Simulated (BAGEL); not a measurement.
# AlHBr2 (SMILES [Br][AlH][Br]) at B3LYP/6-31G(d) (density fitting with qzvpp-jkfit, spherical functions)

What is the energy change on altering one bond length of AlHBr2 at B3LYP/6-31G* (density fitting with qzvpp-jkfit, spherical functions)? 

Program for the calculation: BAGEL 1.2.2.

4 further runs of the same task are left out: 2 for a known fault of the program, 1 that didn't finish, 1 set aside as unsound or not needed.

**1. The molecule**

The species is AlHBr2 (4 atoms), meant as a singlet with charge 0. As SMILES, `[Br][AlH][Br]`. Geometry: relaxed at PBE0-D4/def2-TZVP.

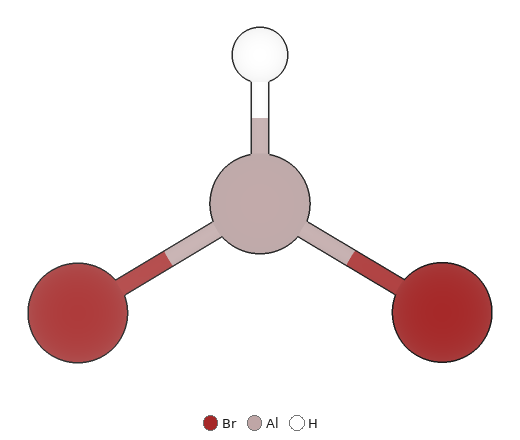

Viewed from a chosen angle; bromine red, aluminium light grey, hydrogen white.

**2. The energy at B3LYP/6-31G(d) (density fitting with qzvpp-jkfit, spherical functions)**

Input file job.json:

```json
{ "bagel" : [

{
  "title" : "molecule",
  "basis" : "6-31gs.json",
  "df_basis" : "qzvpp-jkfit",
  "angstrom" : "true",
  "geometry" : [
    { "atom" : "Br", "xyz" : [   -2.030600,    0.114200,   -0.669400 ] },
    { "atom" : "Al", "xyz" : [    0.108600,    0.140700,   -0.001500 ] },
    { "atom" : "Br", "xyz" : [    1.055400,   -1.793000,    0.621100 ] },
    { "atom" : "H", "xyz" : [    0.922200,    1.477800,    0.029500 ] }
  ]
},
{
  "title" : "ks",
  "xc_func" : "b3lyp"
},
{
  "title" : "print",
  "file" : "orbitals.molden",
  "orbitals" : "true"
}

]}
```

The basis set 6-31G* is read from a file made from the Basis Set Exchange's data (not shown).

On the command line:

```bash
$ BAGEL_NUM_THREADS=1 BAGEL job.json > job.out
```

The log of the run:

```text
* using 1 threads per process

  ===============================================================
  ===============================================================

  *** Geometry ***

  { "atom" : "Br", "xyz" : [     -3.837278,      0.215807,     -1.264983 ] },
  { "atom" : "Al", "xyz" : [      0.205224,      0.265884,     -0.002835 ] },
  { "atom" : "Br", "xyz" : [      1.994417,     -3.388279,      1.173709 ] },
  { "atom" : "H", "xyz" : [      1.742705,      2.792637,      0.055747 ] },

  Number of auxiliary basis functions:      678

  Since a DF basis is specified, we compute 2- and 3-index integrals:
    o Being stored without compression. Storage requirement is 0.038 GB

  Number of basis functions:       84
  Number of electrons      :       84

    * METHOD: MOLECULE                             0.56

  *** Kohn-Sham DFT ***

    * Removing 5921 points whose weight is below 1.00e-10
    * Grid points: 53703

  === Nuclear Repulsion ===
   398.7433227543

       - DIIS with orbital gradients will be used.

  === KS iteration (b3lyp / 6-31gs.json) ===
      0      -5239.99650889          0.16833433           0.42
      1      -5026.47662356          0.75487316           0.40
      2      -5184.58261946          0.20738866           0.41
      3      -5105.49049989          0.35932071           0.41
      4      -5383.05917323          0.07710521           0.41
      5      -5387.42768981          0.05942291           0.40
      6      -5390.78306761          0.01302062           0.40
      7      -5390.89540162          0.00623454           0.40
      8      -5390.91014125          0.00125562           0.40
      9      -5390.91112105          0.00010415           0.41
     10      -5390.91112678          0.00005607           0.40
     11      -5390.91112868          0.00002710           0.41
     12      -5390.91112920          0.00000356           0.40
     13      -5390.91112921          0.00000085           0.40
     14      -5390.91112921          0.00000023           0.40
     15      -5390.91112921          0.00000007           0.41
     16      -5390.91112921          0.00000001           0.40
     17      -5390.91112921          0.00000000           0.40
    * SCF iteration converged.

    * Permanent dipole moment:
           (   -0.216217,    -0.355878,    -0.008131) a.u.

    * METHOD: KS                                   7.50

    * METHOD: PRINT                                0.02

  ===============================================================
```

It took 8.4 s on 1 thread of Arm Neoverse V1, shared host; peak memory 0.31 GiB.

**3. The distorted shape, same level**

Input file job.json:

```json
{ "bagel" : [

{
  "title" : "molecule",
  "basis" : "6-31gs.json",
  "df_basis" : "qzvpp-jkfit",
  "angstrom" : true,
  "geometry" : [
    { "atom" : "Br", "xyz" : [      -2.314623,       0.694275,      -0.856169 ] },
    { "atom" : "Al", "xyz" : [      -0.175423,       0.720775,      -0.188269 ] },
    { "atom" : "Br", "xyz" : [       1.055400,      -1.793000,       0.621100 ] },
    { "atom" : "H", "xyz" : [       0.638177,       2.057875,      -0.157269 ] }
  ]
},

{ "title" : "ks", "xc_func" : "b3lyp" },

{ "title" : "print", "file" : "orbitals.molden", "orbitals" : true }

]}
```

The basis set 6-31G* is read from a file made from the Basis Set Exchange's data (not shown).

On the command line:

```bash
$ BAGEL_NUM_THREADS=1 BAGEL job.json > job.out
```

The log of the run:

```text
* using 1 threads per process

  ===============================================================
  ===============================================================

  *** Geometry ***

  { "atom" : "Br", "xyz" : [     -4.374004,      1.311990,     -1.617925 ] },
  { "atom" : "Al", "xyz" : [     -0.331501,      1.362067,     -0.355777 ] },
  { "atom" : "Br", "xyz" : [      1.994417,     -3.388279,      1.173709 ] },
  { "atom" : "H", "xyz" : [      1.205980,      3.888820,     -0.297195 ] },

  Number of auxiliary basis functions:      678

  Since a DF basis is specified, we compute 2- and 3-index integrals:
    o Being stored without compression. Storage requirement is 0.038 GB

  Number of basis functions:       84
  Number of electrons      :       84

    * METHOD: MOLECULE                             0.55

  *** Kohn-Sham DFT ***

    * Removing 5441 points whose weight is below 1.00e-10
    * Grid points: 54183

  === Nuclear Repulsion ===
   350.6747779762

       - DIIS with orbital gradients will be used.

  === KS iteration (b3lyp / 6-31gs.json) ===
      0      -5239.52524250          0.16568656           0.42
      1      -4938.84504476          0.58513259           0.41
      2      -5177.29473237          0.20778827           0.41
      3      -5044.46203641          0.24377052           0.42
      4      -5343.68202769          0.21280824           0.42
      5      -5375.29786222          0.06448432           0.42
      6      -5353.08980585          0.06116655           0.42
      7      -5367.77934329          0.10280491           0.42
      8      -5382.34499507          0.06931632           0.42
      9      -5390.21013004          0.02600653           0.42
     10      -5390.84385448          0.00630312           0.42
     11      -5390.85774751          0.00229079           0.42
     12      -5390.86278811          0.00030208           0.42
     13      -5390.86282542          0.00014442           0.42
     14      -5390.86284464          0.00005475           0.42
     15      -5390.86284752          0.00000685           0.42
     16      -5390.86284757          0.00000235           0.40
     17      -5390.86284757          0.00000044           0.41
     18      -5390.86284757          0.00000041           0.41
     19      -5390.86284757          0.00000005           0.42
     20      -5390.86284757          0.00000003           0.42
     21      -5390.86284757          0.00000001           0.43
     22      -5390.86284757          0.00000000           0.42
    * SCF iteration converged.

    * Permanent dipole moment:
           (    0.385964,    -1.378088,     0.352948) a.u.

    * METHOD: KS                                   9.83

    * METHOD: PRINT                                0.02

  ===============================================================
```

Wall time 11 s (1 thread of Arm Neoverse V1, shared host); peak memory 0.31 GiB.

**4. What came out**

Level: B3LYP/6-31G* (density fitting with qzvpp-jkfit, spherical functions).

| quantity | value |
| --- | --- |
| first shape: total energy | -5390.91113 Eh |
| first shape: dipole moment | 1.06 D |
| first shape: HOMO energy | -8.31 eV |
| first shape: LUMO energy | -1.86 eV |
| first shape: HOMO–LUMO gap | 6.45 eV |
| distorted shape: total energy | -5390.86285 Eh |
| distorted shape: dipole moment | 3.75 D |
| distorted shape: HOMO energy | -7.36 eV |
| distorted shape: LUMO energy | -3.05 eV |
| distorted shape: HOMO–LUMO gap | 4.31 eV |
| energy change with the Al2–Br3 bond stretched from 2.241 to 2.914 Å | 1.314 eV |

With the Al2–Br3 bond stretched from 2.241 to 2.914 Å the energy rises by 1.31 eV (127 kJ/mol). The first shape isn't relaxed at this level, so the change isn't measured from a minimum.
